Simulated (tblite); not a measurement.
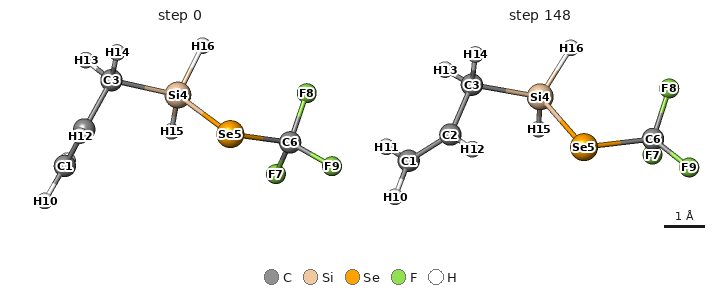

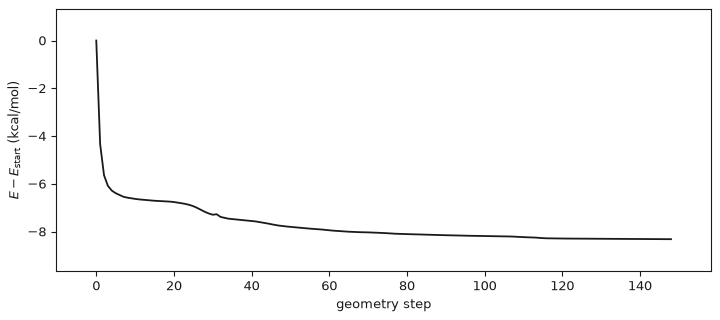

First and last geometry of a relaxation of C4H7F3SeSi, with the history of the run. A ball-and-stick model, seen face on.

Method: GFN2-xTB geometry optimisation, gas phase (tblite 0.8.0). 

What do the curves and the structures tell?

It converged. The energy falls by 8.32 kcal/mol in 148 geometry steps. H11 moves most after the best rigid fit: 1.21 Å. By element the largest moves are H 1.21 Å, F 0.65 Å, C 0.51 Å, Se 0.44 Å, Si 0.25 Å. Among the contacts that change: C6–F9 1.392 → 1.325 Å, C6–F8 1.386 → 1.337 Å, C6–F7 1.379 → 1.339 Å, C3–Si4 1.868 → 1.906 Å. Among the angles between lasting bonds that change: C3–Si4–Se5 108.8° → 103.9°, C3–C2–H12 118.9° → 114.7°, C3–Si4–H15 109.5° → 113.3°. Among other motions, groups turn about C2–C3 by about 45°.

Timing: the GFN2-xTB geometry optimisation behind this (16 atoms in its input) took 1.1 s (wall time) on one thread of Arm Neoverse V2, with a peak memory of 0.18 GiB. The host was shared with other jobs, which can slow a run.
